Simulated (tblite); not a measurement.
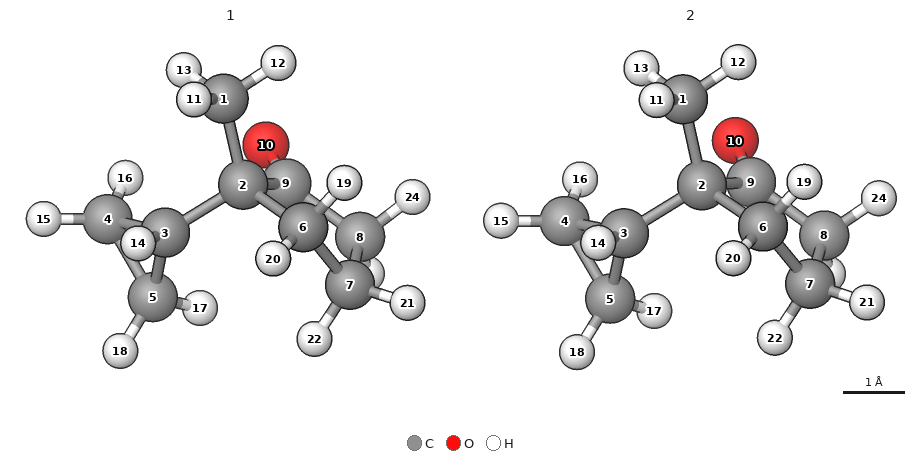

Two geometries of C9H14O, drawn at one scale. One is the start of a relaxation, the other its converged end. Style: ball-and-stick. Shown at a tilt.

All numbers below come from GFN2-xTB geometry optimisation, gas phase in tblite. 

Which one is relaxed?

Answer. Structure 1 is the relaxed one. After 42 geometry steps the energy has fallen by 0.123 eV. The atom that moves furthest after the best rigid fit is the O atom (0.17 Å). Largest moves by element: O 0.17 Å, H 0.12 Å, C 0.08 Å. Among the contacts that change: C–H 1.106 → 1.079 Å, C–O 1.224 → 1.202 Å, C–C 1.518 → 1.529 Å, C–C 1.504 → 1.513 Å. Bond angles that change, for instance: C–C–C 114.5° → 110.0°, C–C–C 100.5° → 103.8°, C–C–O 122.7° → 125.6°.

The GFN2-xTB geometry optimisation behind this (24 atoms in its input) took 0.6 s (wall time) on one thread of Arm Neoverse N1, with a peak memory of 0.18 GiB. The host was shared, so the time is rough.
